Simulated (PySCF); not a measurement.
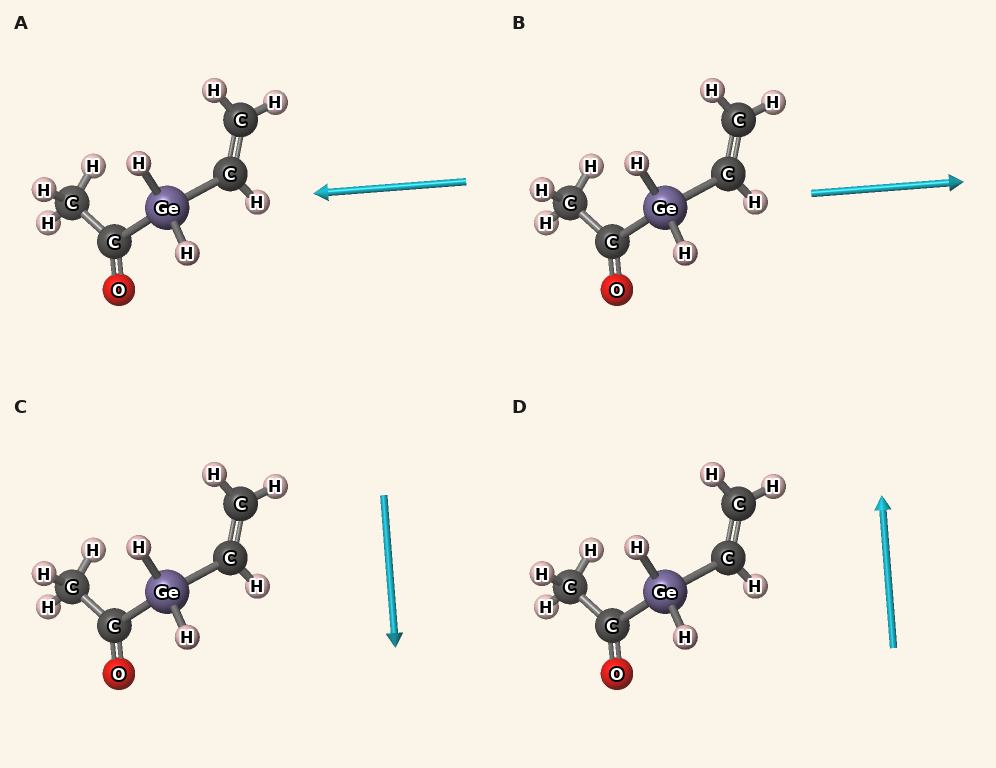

The same molecule four times, each with an arrow. The geometry was computed by an optimisation with GFN2-xTB. No frequency run is at hand to confirm it as a minimum. Level of theory: B3LYP/pcJ-1 (pcSseg-1 on Ge), gas phase (PySCF 2.14.0).

**Which arrow points along the dipole moment, from the negative to the positive end?**

D. The dipole moment is 2.63 D.

The geometry is semi-empirical. Around Ge such bond lengths and angles can be off by a tenth of an ångström or more and by several degrees, and values that hang on the shape move with them.

Time and hardware: the PySCF run behind this (14 atoms in its input) took 1.7 min of wall time on one thread of Arm Neoverse N1, with a peak memory of 1.1 GiB. The host was shared, so the time is rough.
